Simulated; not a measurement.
# C₂H₃FO₂: geometry optimisation

Aim: relax C₂H₃FO₂ at this level.

The runs use an electronic-structure code; RHF/def2-TZVP.

## (1) Starting geometry

SMILES `FC1OCO1`, 8 atoms, charge 0, spin multiplicity 1.

Atoms are counted from 1 here; the program's logs count them from 0.

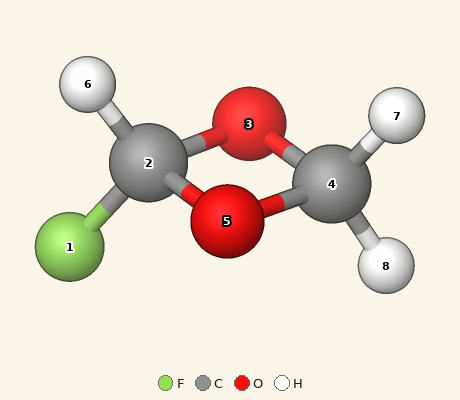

The starting geometry (fluorine green, carbon grey, oxygen red, hydrogen white); atoms are numbered from 1 in the order of the file.

As a file:

```
F    -1.5707    1.0364    0.7154
C    -0.3382    0.8531    0.1615
O    -0.3746    0.0128   -0.9635
C     0.4357   -0.8932   -0.2091
O     0.4672   -0.0136    0.9186
H     0.0915    1.8677   -0.0165
H     1.4420   -1.0498   -0.6614
H    -0.0607   -1.8706   -0.0008
```

## (2) Relaxation

Contents of input.yaml:

```yaml
crystal:
  periodic: [false, false, false]
  atoms:
    - { symbol: F, position_ang: [-1.570686, 1.03641, 0.715381] }
    - { symbol: C, position_ang: [-0.338237, 0.853096, 0.161538] }
    - { symbol: O, position_ang: [-0.374635, 0.01278, -0.96345] }
    - { symbol: C, position_ang: [0.435705, -0.893243, -0.209119] }
    - { symbol: O, position_ang: [0.467205, -0.013595, 0.918615] }
    - { symbol: H, position_ang: [0.091548, 1.867725, -0.016453] }
    - { symbol: H, position_ang: [1.44201, -1.049788, -0.661419] }
    - { symbol: H, position_ang: [-0.060711, -1.870585, -0.000793] }
basis:
  gaussian: { orbitals: def2-TZVP }
hamiltonian:
  xc: hf
output:
  forces: true
relax:
  f_tol: 0.003
  max_steps: 120
```

Run with:

```
$ dft run input.yaml --threads 1 --pin off --max-ram 2560MiB --backend cpu --events-out ev --progress --plain --runs-dir out
```

The log of the run:

```text
Warning: RAYON_NUM_THREADS=1 ignored (pool sized by the plan → 1); use --threads N
The last accepted step is kept in <dir> (removed where the run ends without a failure and the disk answers)
Engine: dft, x86_64-unknown-linux-gnu
Functional definition: HF
  exchange = exact_x
  correlation = 0
1159 factors; their error is unknown
mean field evaluation 1: about -8887.5190 eV, gradient 4.3e1 eV
mean field evaluation 2: about -8890.0273 eV, gradient 2.6e1 eV
mean field evaluation 4: about -8891.0138 eV, gradient 5.3e-1 eV
mean field evaluation 8: about -8891.1347 eV, gradient 7.5e-1 eV
mean field -8891.13531370 eV, -326.7431961507 hartree, gradient 7.4e-6 eV, S^2 0.000000; 0 other end points of the search recorded, 0 dependent functions left out
the calculation of the forces begins
reference -8891.13531370 eV, -326.7431961507 hartree; 20, 20 occupied and 153, 153 virtual orbitals, 1159 factors
relax step   1: F+E_penalty+E_count = -8891.13531370 eV  Δ(F+E_penalty+E_count) = +0.000e0 eV  max|allowed force component| = 2.057e0 eV/Å  Δτ_max = 0.0000 Å  (33 SCF iters, accepted)
these checks for a lower state are left out or cut short: starts, cluster_reference, orbital_swaps, neighbouring_geometries, increment
1159 factors; their error is unknown
mean field evaluation 16: about -8891.1437 eV, gradient 3.8e0 eV
mean field -8891.29685653 eV, -326.7491327400 hartree, gradient 1.8e-5 eV, S^2 0.000000; 0 other end points of the search recorded, 0 dependent functions left out
the calculation of the forces begins
reference -8891.29685653 eV, -326.7491327400 hartree; 20, 20 occupied and 153, 153 virtual orbitals, 1159 factors
relax step   2: F+E_penalty+E_count = -8891.29685653 eV  Δ(F+E_penalty+E_count) = -1.615e-1 eV  max|allowed force component| = 6.267e-1 eV/Å  Δτ_max = 0.0334 Å  (29 SCF iters, accepted)
these checks for a lower state are left out or cut short: starts, cluster_reference, orbital_swaps, neighbouring_geometries, increment
1159 factors; their error is unknown
mean field -8891.31312727 eV, -326.7497306787 hartree, gradient 2.0e-5 eV, S^2 0.000000; 0 other end points of the search recorded, 0 dependent functions left out
the calculation of the forces begins
reference -8891.31312727 eV, -326.7497306787 hartree; 20, 20 occupied and 153, 153 virtual orbitals, 1159 factors
relax step   3: F+E_penalty+E_count = -8891.31312727 eV  Δ(F+E_penalty+E_count) = -1.627e-2 eV  max|allowed force component| = 7.420e-2 eV/Å  Δτ_max = 0.0197 Å  (30 SCF iters, accepted)
these checks for a lower state are left out or cut short: starts, cluster_reference, orbital_swaps, neighbouring_geometries, increment
1159 factors; their error is unknown
mean field evaluation 32: about -8891.3133 eV, gradient 8.5e-3 eV
mean field -8891.31328748 eV, -326.7497365662 hartree, gradient 2.0e-5 eV, S^2 0.000000; 0 other end points of the search recorded, 0 dependent functions left out
the calculation of the forces begins
reference -8891.31328748 eV, -326.7497365662 hartree; 20, 20 occupied and 153, 153 virtual orbitals, 1159 factors
relax step   4: F+E_penalty+E_count = -8891.31328748 eV  Δ(F+E_penalty+E_count) = -1.602e-4 eV  max|allowed force component| = 2.457e-2 eV/Å  Δτ_max = 0.0019 Å  (30 SCF iters, accepted)
these checks for a lower state are left out or cut short: starts, cluster_reference, orbital_swaps, neighbouring_geometries, increment
1159 factors; their error is unknown
mean field -8891.31329186 eV, -326.7497367274 hartree, gradient 2.0e-5 eV, S^2 0.000000; 0 other end points of the search recorded, 0 dependent functions left out
the calculation of the forces begins
reference -8891.31329186 eV, -326.7497367274 hartree; 20, 20 occupied and 153, 153 virtual orbitals, 1159 factors
relax step   5: F+E_penalty+E_count = -8891.31329186 eV  Δ(F+E_penalty+E_count) = -4.387e-6 eV  max|allowed force component| = 1.260e-2 eV/Å  Δτ_max = 0.0015 Å  (31 SCF iters, accepted)
these checks for a lower state are left out or cut short: starts, cluster_reference, orbital_swaps, neighbouring_geometries, increment
1159 factors; their error is unknown
mean field -8891.31330649 eV, -326.7497372649 hartree, gradient 2.0e-5 eV, S^2 0.000000; 0 other end points of the search recorded, 0 dependent functions left out
the calculation of the forces begins
reference -8891.31330649 eV, -326.7497372649 hartree; 20, 20 occupied and 153, 153 virtual orbitals, 1159 factors
relax step   6: F+E_penalty+E_count = -8891.31330649 eV  Δ(F+E_penalty+E_count) = -1.463e-5 eV  max|allowed force component| = 1.242e-3 eV/Å  Δτ_max = 0.0006 Å  (30 SCF iters, accepted)
1159 factors; their error is unknown
mean field evaluation 64: about -8891.3133 eV, gradient 6.8e-6 eV
mean field -8891.31330649 eV, -326.7497372649 hartree, gradient 2.0e-5 eV, S^2 0.000000; 1 other end points of the search recorded, 0 dependent functions left out
the calculation of the forces begins
reference -8891.31330649 eV, -326.7497372649 hartree; 20, 20 occupied and 153, 153 virtual orbitals, 1159 factors
Total energy: -8891.31330649 eV, -326.7497372649 hartree
Atom 0 at    -1.534060     1.004138     0.698544 Å, force     0.000346    -0.001038    -0.000170 eV/Å
Atom 1 at    -0.333266     0.844953     0.159209 Å, force    -0.000154     0.001080     0.000084 eV/Å
Atom 2 at    -0.360165     0.018019    -0.939254 Å, force     0.000300     0.000191    -0.000618 eV/Å
Atom 3 at     0.433243    -0.884161    -0.207892 Å, force    -0.001242    -0.000826     0.000544 eV/Å
Atom 4 at     0.458864    -0.007660     0.891838 Å, force     0.000663     0.000182     0.000193 eV/Å
Atom 5 at     0.082681     1.826591    -0.013074 Å, force     0.000100    -0.000250    -0.000048 eV/Å
Atom 6 at     1.409061    -1.037636    -0.646518 Å, force    -0.000133     0.000403     0.000065 eV/Å
Atom 7 at    -0.064158    -1.821445     0.001446 Å, force     0.000119     0.000259    -0.000050 eV/Å
Dipole moment:     0.354483    -0.135969    -0.160463 e Å
```

Wall time 100 s (1 thread of AMD EPYC (Zen 3), shared host); peak memory 0.35 GiB.

The steps of the relaxation:

```csv
step,energy from step 1 (eV),largest force component (eV/Å)
1,0.0000,2.0567
2,-0.1615,0.6267
3,-0.1778,0.0742
4,-0.1780,0.0246
5,-0.1780,0.0126
6,-0.1780,0.0012
```

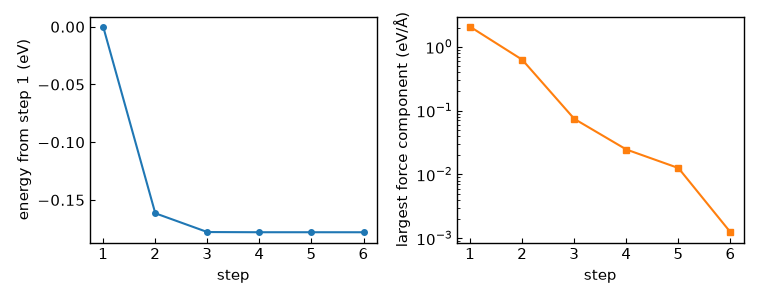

Energy and force, step by step.

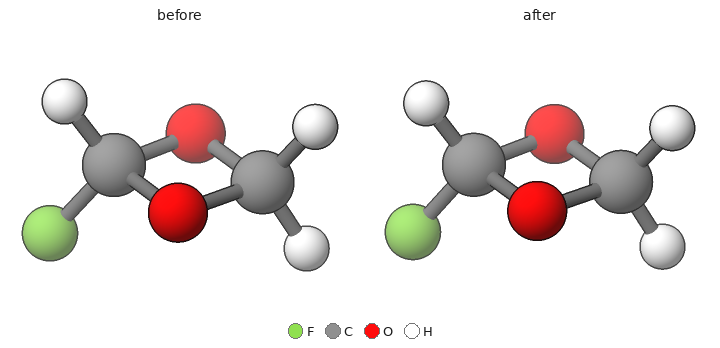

The geometry before (left) and after (right).

Bonds that changed most:

| bond | before (Å) | after (Å) | change (Å) |
| --- | --- | --- | --- |
| F1–C2 | 1.364 | 1.326 | -0.038 |
| C2–H6 | 1.116 | 1.080 | -0.036 |
| C4–H8 | 1.116 | 1.082 | -0.034 |
| C4–H7 | 1.114 | 1.081 | -0.034 |
| C2–O5 | 1.405 | 1.375 | -0.029 |
| C2–O3 | 1.405 | 1.375 | -0.029 |
| C4–O5 | 1.431 | 1.407 | -0.024 |
| O3–C4 | 1.431 | 1.407 | -0.024 |

## (3) Summary of results

| quantity | value |
| --- | --- |
| energy gained | 0.1780 eV |
| root mean square move | 0.036 Å |
| dipole moment | 1.98 D |

Bond lengths: F1–C2 1.326 Å, C2–O3 1.375 Å, C2–O5 1.375 Å, C2–H6 1.080 Å, O3–C4 1.407 Å, C4–O5 1.407 Å, C4–H7 1.081 Å, C4–H8 1.082 Å. Angles: F1–C2–O3 112.3°, F1–C2–O5 112.3°, F1–C2–H6 107.7°, O3–C2–O5 93.7°, O3–C2–H6 115.3°, O5–C2–H6 115.3°, C2–O3–C4 87.7°, O3–C4–O5 91.0°, O3–C4–H7 112.9°, O3–C4–H8 113.4°, O5–C4–H7 112.9°, O5–C4–H8 113.4°, H7–C4–H8 111.8°, C2–O5–C4 87.7°. No frequencies were computed here.
